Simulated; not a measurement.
**[AlH4]− (SMILES [H][Al-]([H])([H])[H]): levels of theory compared**

Wanted: a comparison of 6 runs (BHLYP/6-31G, HSE06/3-21G, UB3LYP/6-31G, UPBE0/6-31G, revPBE/6-31G, MP2/6-31G) of [AlH4]−. 

Program for the calculation: unnamed code.

6 further runs of the same task are left out: 6 that didn't finish.

## 1. Starting point

[AlH4]− has 5 atoms, charge -1, and is taken as a singlet. SMILES: `[H][Al-]([H])([H])[H]`. The H2–Al1 distance was set to 3.255 Å, away from the relaxed value. At this shape a bond of the SMILES string is far longer than usual.

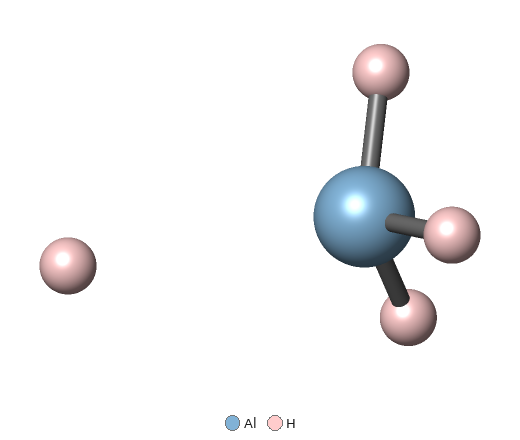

The structure, seen from a chosen angle (aluminium light blue, hydrogen pink).

## 2. The energy at BHLYP/6-31G (run 1)

Contents of job.yaml:

```yaml
crystal:
  periodic: [false, false, false]
  atoms:
    - symbol: Al
      position_ang: [-0.015760, 0.017160, -1.627100]
    - symbol: H
      position_ang: [0.012860, -0.019320, 1.627070]
    - symbol: H
      position_ang: [1.515730, 0.031240, -2.179970]
    - symbol: H
      position_ang: [-0.788220, 1.352360, -2.147230]
    - symbol: H
      position_ang: [-0.781850, -1.308480, -2.181140]
basis:
  gaussian:
    orbitals: 6-31G
total_charge: -1
magnetization:
  spin_polarized: false
  initial_magnetization: 0
hamiltonian:
  xc: {name: BHLYP}
accuracy: high
```

Started as:

```bash
$ dft run job.yaml --threads 1 --pin off --max-ram 2610MiB --events-out events.jsonl --progress --plain --runs-dir runs
```

What it wrote:

```text
Warning: RAYON_NUM_THREADS=1 ignored (pool sized by the plan → 1); use --threads N
Functional definition: BHLYP
  name "BHLYP"
  parameter a = 0.5
  exchange = (1 - a)*b88_x + a*exact_x
  correlation = lyp_c
473 factors; integrals over basis functions are off by at most 3.8e-9 eV
mean field evaluation 1: about -6657.1216 eV, gradient 1.2e1 eV
mean field evaluation 2: about -6656.8416 eV, gradient 1.4e1 eV
mean field evaluation 4: about -6658.4337 eV, gradient 1.1e-1 eV
mean field evaluation 8: about -6658.4320 eV, gradient 2.3e-4 eV
mean field -6658.43200660 eV, -244.6928629951 hartree, gradient 5.5e-8 eV, S^2 0.000000; 0 other end points of the search recorded, 0 dependent functions left out
reference -6658.43203430 eV, -244.6928640133 hartree; 9, 9 occupied and 12, 12 virtual orbitals, 473 factors
Total energy: -6658.43203430 eV, -244.6928640133 hartree
```

It took 0.99 s on 1 thread of Arm Neoverse V1, shared host.

## 3. A single-point energy at HSE06/3-21G (run 2)

Contents of molecule.yaml:

```yaml
basis:
  gaussian:
    orbitals: 3-21G.json
crystal:
  periodic: [false, false, false]
  atoms:
    - {symbol: Al, position_ang: [-0.015760, 0.017160, -1.627100]}
    - {symbol: H, position_ang: [0.012860, -0.019320, 1.627070]}
    - {symbol: H, position_ang: [1.515730, 0.031240, -2.179970]}
    - {symbol: H, position_ang: [-0.788220, 1.352360, -2.147230]}
    - {symbol: H, position_ang: [-0.781850, -1.308480, -2.181140]}
total_charge: -1
hamiltonian:
  xc: hse06
accuracy: high
```

The basis set 3-21G is read from a file made from the Basis Set Exchange's data (not shown).

Started as:

```bash
$ dft run molecule.yaml --threads 1 --pin off --max-ram 2610MiB --events-out events.jsonl --progress --plain --runs-dir runs
```

What it wrote:

```text
Warning: RAYON_NUM_THREADS=1 ignored (pool sized by the plan → 1); use --threads N
Functional definition: HSE06
  name "HSE06"
  parameter a = 0.25
  parameter omega = 0.11/bohr
  exchange = pbe_x - a*pbe_x_sr(omega) + a*exact_x_sr(omega)
  correlation = pbe_c
411 factors; integrals over basis functions are off by at most 3.4e-9 eV
84 factors; integrals over basis functions are off by at most 1.3e-9 eV
mean field evaluation 1: about -6617.4325 eV, gradient 1.4e1 eV
mean field evaluation 2: about -6609.1718 eV, gradient 2.6e1 eV
mean field evaluation 4: about -6619.0953 eV, gradient 1.0e0 eV
mean field evaluation 8: about -6619.0951 eV, gradient 4.9e-2 eV
mean field evaluation 16: about -6619.0951 eV, gradient 7.6e-8 eV
mean field -6619.09509626 eV, -243.2472582038 hartree, gradient 3.7e-9 eV, S^2 0.000000; 0 other end points of the search recorded, 0 dependent functions left out
reference -6619.09510003 eV, -243.2472583424 hartree; 9, 9 occupied and 12, 12 virtual orbitals, 411 factors
Total energy: -6619.09510003 eV, -243.2472583424 hartree
```

Wall time 1.1 s (1 thread of Arm Neoverse V1, shared host).

## 4. The energy at UB3LYP/6-31G (run 3)

Contents of input.yaml:

```yaml
basis:
  gaussian:
    orbitals: 6-31G
crystal:
  periodic: [false, false, false]
  atoms:
    - {symbol: Al, position_ang: [-0.015760, 0.017160, -1.627100]}
    - {symbol: H, position_ang: [0.012860, -0.019320, 1.627070]}
    - {symbol: H, position_ang: [1.515730, 0.031240, -2.179970]}
    - {symbol: H, position_ang: [-0.788220, 1.352360, -2.147230]}
    - {symbol: H, position_ang: [-0.781850, -1.308480, -2.181140]}
accuracy: high
hamiltonian:
  xc: {name: B3LYP}
magnetization:
  spin_polarized: true
  initial_magnetization: 0
total_charge: -1
```

Started as:

```bash
$ dft run input.yaml --threads 1 --pin off --max-ram 2610MiB --events-out events.jsonl --progress --plain --runs-dir runs
```

What it wrote:

```text
Warning: RAYON_NUM_THREADS=1 ignored (pool sized by the plan → 1); use --threads N
Functional definition: B3LYP
  name "B3LYP"
  parameter a0 = 0.2
  parameter ax = 0.72
  parameter ac = 0.81
  exchange = (1 - a0 - ax)*slater_x + ax*b88_x + a0*exact_x
  correlation = (1 - ac)*vwn_rpa_c + ac*lyp_c
473 factors; integrals over basis functions are off by at most 3.8e-9 eV
mean field evaluation 1: about -6657.9289 eV, gradient 1.1e1 eV
mean field evaluation 2: about -6650.1365 eV, gradient 1.8e1 eV
mean field evaluation 4: about -6659.7423 eV, gradient 6.6e-1 eV
mean field evaluation 8: about -6659.7433 eV, gradient 2.8e-2 eV
mean field evaluation 16: about -6659.7433 eV, gradient 3.3e-8 eV
mean field evaluation 32: about -6659.7462 eV, gradient 1.7e-8 eV
mean field -6659.74616151 eV, -244.7411572973 hartree, gradient 1.8e-8 eV, S^2 0.073570; 3 other end points of the search recorded, 0 dependent functions left out
reference -6659.74620215 eV, -244.7411587907 hartree; 9, 9 occupied and 12, 12 virtual orbitals, 473 factors
Total energy: -6659.74620215 eV, -244.7411587907 hartree
```

It took 3.9 s on 1 thread of Arm Neoverse V1, shared host; peak memory 0.12 GiB.

Runs 4 to 5 aren't shown in full; the table further down has their settings and results.

## 5. The energy at MP2/6-31G (run 6)

input.yaml: that of step 4 with these lines changed.

```diff
@@ -1,4 +1 @@
-basis:
-  gaussian:
-    orbitals: 6-31G
 crystal:
@@ -11,8 +8,6 @@
     - {symbol: H, position_ang: [-0.781850, -1.308480, -2.181140]}
+basis:
+  gaussian: {orbitals: 6-31G}
+correlation: {method: mp2, frozen_orbitals: {Al: 5, H: 0}}
 accuracy: high
-hamiltonian:
-  xc: {name: B3LYP}
-magnetization:
-  spin_polarized: true
-  initial_magnetization: 0
 total_charge: -1
```

Started as:

```bash
$ dft run input.yaml --threads 1 --pin off --max-ram 2610MiB --events-out events.jsonl --progress --plain --runs-dir runs
```

What it wrote:

```text
Warning: RAYON_NUM_THREADS=1 ignored (pool sized by the plan → 1); use --threads N
Functional definition: HF
  name "HF"
  exchange = exact_x
  correlation = 0
473 factors; integrals over basis functions are off by at most 3.8e-9 eV
mean field evaluation 1: about -6640.6920 eV, gradient 1.2e1 eV
mean field evaluation 2: about -6640.6936 eV, gradient 1.2e1 eV
mean field evaluation 4: about -6641.8395 eV, gradient 6.0e-1 eV
mean field evaluation 8: about -6641.8417 eV, gradient 3.3e-4 eV
mean field -6641.84174165 eV, -244.0831820035 hartree, gradient 2.2e-8 eV, S^2 0.000000; 0 other end points of the search recorded, 0 dependent functions left out; unrestricted orbitals would lower it
mean field evaluation 16: about -6642.1226 eV, gradient 4.9e-1 eV
5 core orbitals not correlated: weight in the atoms' cores, before any rotation towards them, 1.000 or more for the frozen orbitals, at most 0.000 for the correlated occupied ones
reference -6641.84174165 eV, -244.0831820035 hartree; 4, 4 occupied and 12, 12 virtual orbitals, 473 factors
second order -1.62637455 eV of doubles, -0.00000000 eV of singles
Total energy: -6643.46811620 eV, -244.1429501659 hartree
```

Wall time 0.18 s (1 thread of Arm Neoverse V1, shared host).

## 6. Overview of the runs

```csv
run,level,frozen core orbitals,energy (Eh),wall time
1,BHLYP/6-31G,–,-244.692864,0.99 s
2,HSE06/3-21G,–,-243.247258,1.1 s
3,UB3LYP/6-31G,–,-244.741159,3.9 s
4,UPBE0/6-31G,–,-244.583028,3.3 s
5,revPBE/6-31G,–,-244.662753,1.1 s
6,MP2/6-31G,5,-244.142950,0.18 s
```

## 7. Summary of results

| quantity | value |
| --- | --- |
| run 6: total energy | -244.14295 Eh |
| run 6: correlation energy (5 core orbitals frozen) | -59.8 mEh |

**Reading.** Totals of different functionals can't be ranked against each other. In run 6 the log says that unrestricted orbitals would lower the reference, so the values rest on an unstable closed-shell determinant (other closed-shell runs at this shape may share the fault). Spin contamination of the reference: run 4 ⟨S²⟩ = 0.15. All runs together took 11 s, the longest 3.9 s.
